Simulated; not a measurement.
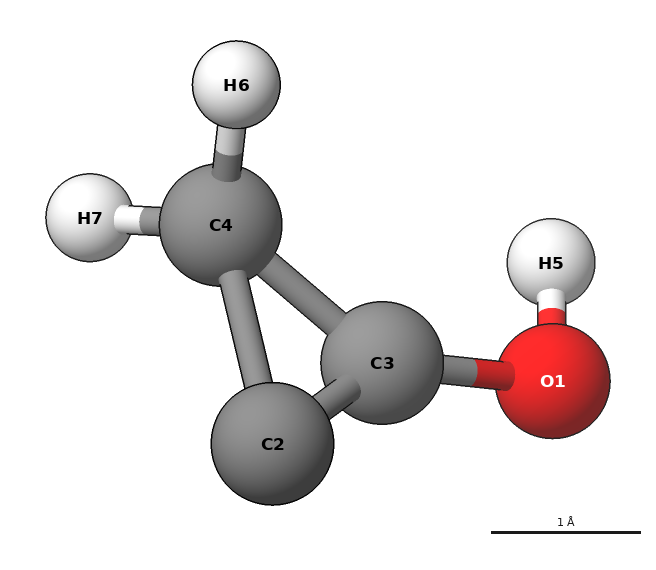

The view is orthographic, and the bar gives the scale. The species has charge −1 and is a spin singlet. The computed structure is the end point of a PBE-D4/def2-SVPD optimisation. No frequency run is at hand to confirm it as a minimum.

Write Cartesian coordinates in Å in the frame of the picture: x to the right, y up, z towards the viewer, origin at the mean of the atomic positions.

```xyz
7
C3H3O
O    1.50  -0.66  -0.70
C   -0.38  -1.09   1.06
C    0.36  -0.54   0.10
C   -0.73   0.39   0.29
H    1.49   0.13  -1.25
H   -0.63   1.33   0.89
H   -1.61   0.44  -0.39
```

The run behind this (7 atoms in its input) needed 26 s of wall time on 2 threads of Arm Neoverse V2. The host was shared, so the time is rough. The program was a development build.
